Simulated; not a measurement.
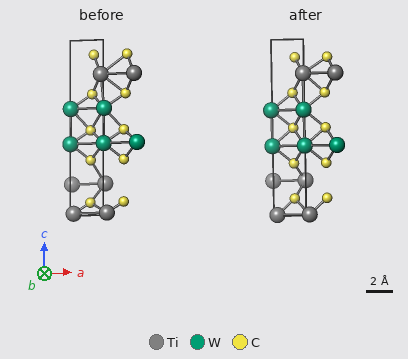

The structure of a crystal of Ti3W2C5 (a generated structure, set up in P1) (coarse preliminary run) before (left) and after (right) a relaxation, at one scale.

Style: ball-and-stick. Shown: the cell of the calculation, repeated 2 × 1 × 1 with one cell outlined, along the b axis.

Method: DFT PBE, scalar-relativistic, plane waves, PAW.

Input file:
```yaml
crystal:
  lattice:
    - [2.9873921026, 0.0547108551, 0.0326031163]
    - [-1.4463150608, 2.5540027943, 0.0245595399]
    - [0.1522667761, 0.2203562842, 13.8437520043]
  atoms:
    - { symbol: Ti, position: [1.1041919626, 1.0363549447, 0.0130437689] }
    - { symbol: Ti, position: [1.0554873206, -0.0389530613, 0.179738056] }
    - { symbol: Ti, position: [-0.0786996704, -0.0001533447, 0.8047370427] }
    - { symbol: W, position: [1.0090285277, 0.0508198356, 0.4102609045] }
    - { symbol: W, position: [1.0192050502, 0.9998280542, 0.610944059] }
    - { symbol: C, position: [0.6100580648, 0.2889229038, 0.0734085411] }
    - { symbol: C, position: [0.618006763, 0.3631511397, 0.3153925008] }
    - { symbol: C, position: [0.6175279986, 0.3044842913, 0.4851938585] }
    - { symbol: C, position: [0.6653811616, 0.3198656218, 0.6916054798] }
    - { symbol: C, position: [0.7131461546, 0.3423462814, 0.9156757887] }
basis:
  ecutwfc: 420
kpoints:
  mp_grid: { grid: [12, 12, 2] }
hamiltonian:
  xc: pbe
scf:
  occupations: { method: gaussian, width: 0.2 }
  lower_state_search: "off"
output:
  forces: true
  stress: true
  eigenvalues: true
relax:
  adjacent_minimum: "off"
  f_tol: 0.025
  max_steps: 60
  cell: { stress_tol: 0.25 }
```

Command:
```bash
dft run input.yaml --threads 1 --pin off --max-ram 2560MiB --backend cpu --events-out ev --progress --plain --runs-dir out
```

**Describe what moved and what it gained.**

The run was cut off at its time limit before the relaxation converged, so the last structure is only a point on the way. C6 moves most relative to the cell: 0.36 Å along [3 1 2]. Largest moves by element: C 0.36 Å, Ti 0.35 Å, W 0.22 Å. Cell: a 2.988 → 2.931 Å (−1.9 %), b 2.935 → 2.939 Å (+0.1 %), c 13.846 → 13.934 Å (+0.6 %), α 89.0° → 89.4°, β 88.7° → 90.3°, γ 118.5° → 119.9°. Volume −2.5 %. Near-neighbour distances that change, for instance: Ti2–C7 2.840 → 2.320 Å, Ti2–W4 3.213 → 2.736 Å, Ti1–Ti2 2.310 → 2.727 Å, Ti2–C7 (another image) 2.431 → 2.062 Å. New bonds form, among them: Ti2–C7 (2.84 → 2.32 Å). Bond angles that change, for instance: Ti1–C6–Ti1 108.6° → 88.7°, Ti1–C6–Ti1 106.9° → 89.8°, Ti1–C6–Ti2 109.7° → 126.1°. The space group stays P1 (No. 1). The energy falls by 6.610 eV per cell of the calculation in 2 geometry steps. The largest force component goes from 11 to 1.8 eV/Å. Pressure: 25.67 GPa at the start and 8.71 GPa at the end.

Timing: the PBE cell relaxation behind this (10 atoms in its input) was stopped at its time limit after 9.4 min of wall time on one thread of Intel Xeon at 2.5 GHz (Skylake/Cascade Lake), with a peak memory of 0.84 GiB. The host was shared with other jobs. The program was a development build.
